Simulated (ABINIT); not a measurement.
## SrBe: optical-spectrum calculation (part 1 of 2)

The run: optical-spectrum calculation of SrBe (2 atoms in the cell). Method and program: Kohn-Sham DFT of a periodic cell, LDA, HGH LDA, no spin polarisation (ABINIT 10.8.3).

The structure was made by swapping elements on the sites of another compound; it need not be a known phase.

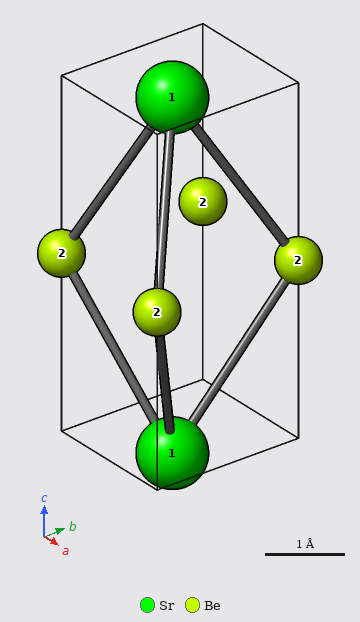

**Figure 1.** The structure (ball-and-stick view of the cell of the calculation, seen slightly off an axis; atoms are numbered from 1 in the order of the input). An atom can appear more than once, as a periodic image.

Input
```
# Datasets
ndtset 3

# Pseudopotentials
pp_dirpath "./"
pseudos "Sr.hgh, Be.hgh"

# Structure
structure "poscar:POSCAR"
natom 2

# Plane-wave basis
ecut 380.959407 eV

# k points
ngkpt 16 16 10
nshiftk 1
shiftk 0.0 0.0 0.5
istwfk *1

# Exchange and correlation
ixc 7

# Bands and occupations
occopt 7
tsmear 0.2 eV

# SCF cycle
nstep 80

# Output
iomode 3
prteig 0
prtebands 0

# Dataset 1: ground state
nband1 6
tolvrs1 1.0e-12
prtden1 1
prtwf1 0
kptopt1 1

# Dataset 2: empty bands at fixed density
iscf2 -3
getden2 1
nband2 12
nbdbuf2 4
tolwfr2 1.0e-12
nstep2 120
prtden2 0
kptopt2 1

# Dataset 3: wave functions and velocity matrix elements in the full zone
optdriver3 8
wfk_task3 "wfk_optics_fullbz"
getwfk3 2
nband3 8
kptopt3 1
prtevk3 1
inclvkb3 2
```

File POSCAR
```
SrBe
1.0
    3.0338447200      0.0000000000      0.0000000000
   -1.5169223600      2.6273866000      0.0000000000
    0.0000000000      0.0000000000      4.6997881000
Sr Be
1 1
Direct
    0.6666666700      0.3333333300      0.0000000000  Sr
    0.0000000000      0.0000000000      0.5000000000  Be
```

File optic.abi
```
&FILES
 ddkfile_1 = 'runo_DS3_1_EVK.nc',
 ddkfile_2 = 'runo_DS3_2_EVK.nc',
 ddkfile_3 = 'runo_DS3_3_EVK.nc',
 wfkfile = 'runo_DS3_WFK.nc'
/
&PARAMETERS
 broadening = 0.001837,
 domega = 0.002,
 maxomega = 0.8,
 scissor = 0.000000,
 tolerance = 0.002
/
&COMPUTATIONS
 num_lin_comp = 2,
 lin_comp = 11,33,
 num_nonlin_comp = 0
/
```

Hardware: 1 thread of Intel Xeon @ 2.50GHz (Skylake/Cascade Lake), 32 GiB of memory available, shared host.

Run as:
```bash
abinit run.abi > log 2>&1
optic optic.abi > optic.log 2>&1
```

Output
```
.Version 10.8.3 of ABINIT
 DATASET    1 : space group P-6 m 2 (#187); Bravais hP (primitive hexag.)
================================================================================
 Values of the parameters that define the memory need for DATASET  1.
     intxc =       0    ionmov =       0      iscf =       7    lmnmax =       6
     lnmax =       6     mgfft =      30  mpssoang =       3    mqgrid =    3001
     natom =       2  nloc_mem =       1    nspden =       1   nspinor =       1
    nsppol =       1      nsym =      12    n1xccc =       0    ntypat =       2
    occopt =       7   xclevel =       1
       mpw =         648          nfft =       12000          nkpt =         150
================================================================================
================================================================================

 DATASET    2 : space group P-6 m 2 (#187); Bravais hP (primitive hexag.)
================================================================================
 Values of the parameters that define the memory need for DATASET  2.
     intxc =       0    ionmov =       0      iscf =      -3    lmnmax =       6
     lnmax =       6     mgfft =      30  mpssoang =       3    mqgrid =    3001
     natom =       2  nloc_mem =       1    nspden =       1   nspinor =       1
    nsppol =       1      nsym =      12    n1xccc =       0    ntypat =       2
    occopt =       7   xclevel =       1
       mpw =         648          nfft =       12000          nkpt =         150
================================================================================
================================================================================

 DATASET    3 : space group P-6 m 2 (#187); Bravais hP (primitive hexag.)
================================================================================
 Values of the parameters that define the memory need for DATASET  3.
     intxc =       0    ionmov =       0      iscf =       7    lmnmax =       6
     lnmax =       6     mgfft =      30  mpssoang =       3    mqgrid =    3001
     natom =       2  nloc_mem =       1    nspden =       1   nspinor =       1
    nsppol =       1      nsym =      12    n1xccc =       0    ntypat =       2
    occopt =       7   xclevel =       1
       mpw =         648          nfft =       12000          nkpt =         150
================================================================================
================================================================================

--------------------------------------------------------------------------------
------------- Echo of variables that govern the present computation ------------
--------------------------------------------------------------------------------
 -outvars: echo values of preprocessed input variables --------
            acell      1.0000000000E+00  1.0000000000E+00  1.0000000000E+00 Bohr
              amu      8.76200000E+01  9.01218200E+00
             ecut      1.40000000E+01 Hartree
           getden1          0
           getden2          1
           getden3          0
           getwfk1          0
           getwfk2          0
           getwfk3          2
             iscf1          7
             iscf2         -3
             iscf3          7
              ixc           7
           jdtset        1    2    3
                       outvar_i_n : Printing only first  50 k-points.
         kptrlatt       16    0    0      0   16    0      0    0   10
          kptrlen      8.88131236E+01
            natom           2
            nband1          6
            nband2         12
            nband3          8
           nbdbuf1          0
           nbdbuf2          4
           nbdbuf3          0
           ndtset           3
            ngfft          20      20      30
             nkpt         150
            nstep1         80
            nstep2        120
            nstep3         80
             nsym          12
           ntypat           2
                       prtocc : prtvol=0, do not print more k-points.
                       prtocc : prtvol=0, do not print more k-points.
                       prtocc : prtvol=0, do not print more k-points.
           occopt           7
        optdriver1          0
        optdriver2          0
        optdriver3          8
           prtden1          1
           prtden2          0
           prtden3          1
        prtebands           0
           prteig           0
           prtevk1          0
           prtevk2          0
           prtevk3          1
            prtwf1          0
            prtwf2          1
            prtwf3          1
            rprim      5.7331356293E+00  0.0000000000E+00  0.0000000000E+00
                      -2.8665678147E+00  4.9650411009E+00  0.0000000000E+00
                       0.0000000000E+00  0.0000000000E+00  8.8813123588E+00
           shiftk      0.00000000E+00  0.00000000E+00  5.00000000E-01
          spgroup         187
           tolvrs1     1.00000000E-12
           tolvrs2     0.00000000E+00
           tolvrs3     0.00000000E+00
           tolwfr1     0.00000000E+00
           tolwfr2     1.00000000E-12
           tolwfr3     0.00000000E+00
           tsmear      7.34986444E-03 Hartree
            typat      1  2
         wfk_task1          0
         wfk_task2          0
         wfk_task3          7
                       outvars : Printing only first  50 k-points.
           xangst      1.5169223752E+00  8.7579552458E-01  0.0000000000E+00
                       1.5169223452E-08 -8.7579553773E-09  2.3498940500E+00
            xcart      2.8665678433E+00  1.6550136837E+00  0.0000000000E+00
                       2.8665677866E-08 -1.6550137086E-08  4.4406561794E+00
             xred      6.6666667000E-01  3.3333333000E-01  0.0000000000E+00
                       3.3333332761E-09 -3.3333333501E-09  5.0000000000E-01
            znucl       38.00000    4.00000

================================================================================

 chkinp: Checking input parameters for consistency, jdtset=   1.

 chkinp: Checking input parameters for consistency, jdtset=   2.

 chkinp: Checking input parameters for consistency, jdtset=   3.

================================================================================
== DATASET  1 ==================================================================

--- !DatasetInfo
iteration_state: {dtset: 1, }
dimensions: {natom: 2, nkpt: 150, mband: 6, nsppol: 1, nspinor: 1, nspden: 1, mpw: 648, }
cutoff_energies: {ecut:  14.0, pawecutdg:  -1.0, }
electrons: {nelect:   4.00000000E+00, charge:   0.00000000E+00, occopt:   7.00000000E+00, tsmear:   7.34986444E-03, }
meta: {optdriver: 0, ionmov: 0, optcell: 0, iscf: 7, paral_kgb: 0, }
...

 Exchange-correlation functional for the present dataset will be:
  LDA: Perdew-Wang 92 LSD fit to Ceperley-Alder data - ixc=7
  J.P.Perdew and Y.Wang, PRB 45, 13244 (1992)

 Real(R)+Recip(G) space primitive vectors, cartesian coordinates (Bohr,Bohr^-1):
 R(1)=  5.7331356  0.0000000  0.0000000  G(1)=  0.1744246  0.1007041  0.0000000
 R(2)= -2.8665678  4.9650411  0.0000000  G(2)=  0.0000000  0.2014082  0.0000000
 R(3)=  0.0000000  0.0000000  8.8813124  G(3)=  0.0000000  0.0000000  0.1125960
 Unit cell volume ucvol=  2.5280881E+02 bohr^3
 Angles (23,13,12)=  9.00000000E+01  9.00000000E+01  1.20000000E+02 degrees

 getcut: wavevector=  0.0000  0.0000  0.0000  ngfft=  20  20  30
         ecut(hartree)=     14.000   => boxcut(ratio)=   2.00546

--- Pseudopotential description ------------------------------------------------
- pspini: atom type   1  psp file is ./Sr.hgh
  38.00000   2.00000     10605                znucl, zion, pspdat
    3    1    2    0      2001   0.00000      pspcod,pspxc,lmax,lloc,mmax,r2well

 pspatm : COMMENT -
  the projectors are not normalized,
  so that the KB energies are not consistent with
  definition in PRB44, 8503 (1991).
  However, this does not influence the results obtained hereafter.

- pspini: atom type   2  psp file is ./Be.hgh
   4.00000   2.00000     10605                znucl, zion, pspdat
    3    1    1    0      2001   0.00000      pspcod,pspxc,lmax,lloc,mmax,r2well

 pspatm : COMMENT -
  the projectors are not normalized,
  so that the KB energies are not consistent with
  definition in PRB44, 8503 (1991).
  However, this does not influence the results obtained hereafter.

   7.22136148E+01                                ecore*ucvol(ha*bohr**3)
--------------------------------------------------------------------------------

================================================================================

--- !BeginCycle
iteration_state: {dtset: 1, }
solver: {iscf: 7, nstep: 80, nline: 4, wfoptalg: 0, }
tolerances: {tolvrs: 1.00E-12, }
...

     iter   Etot(hartree)      deltaE(h)  residm     vres2
 ETOT  1  -1.7660142740671    -1.766E+00 2.636E-02 9.587E+00
 ETOT  2  -1.7707480043870    -4.734E-03 5.196E-03 1.324E+00
 ETOT  3  -1.7712407631508    -4.928E-04 8.244E-04 3.853E-02
 ETOT  4  -1.7712575876337    -1.682E-05 5.053E-04 1.517E-04
 ETOT  5  -1.7712576550008    -6.737E-08 2.914E-04 2.254E-06
 ETOT  6  -1.7712576557750    -7.742E-10 2.276E-04 3.691E-08
 ETOT  7  -1.7712576557893    -1.437E-11 2.303E-04 3.631E-10
 ETOT  8  -1.7712576557895    -1.319E-13 9.191E-05 1.596E-11
 ETOT  9  -1.7712576557895    -1.910E-14 1.843E-04 8.934E-14

 At SCF step    9       vres2   =  8.93E-14 < tolvrs=  1.00E-12 =>converged.

 Cartesian components of stress tensor (hartree/bohr^3)
  sigma(1 1)=  1.48049684E-06  sigma(3 2)=  0.00000000E+00
  sigma(2 2)=  1.48049569E-06  sigma(3 1)=  0.00000000E+00
  sigma(3 3)= -3.74081806E-05  sigma(2 1)=  0.00000000E+00
```

Timing: the ABINIT run behind this (2 atoms in its input) needed 45 s (wall time) on one thread of Intel Xeon Platinum 8259CL (Skylake/Cascade Lake). The machine was shared with other jobs.
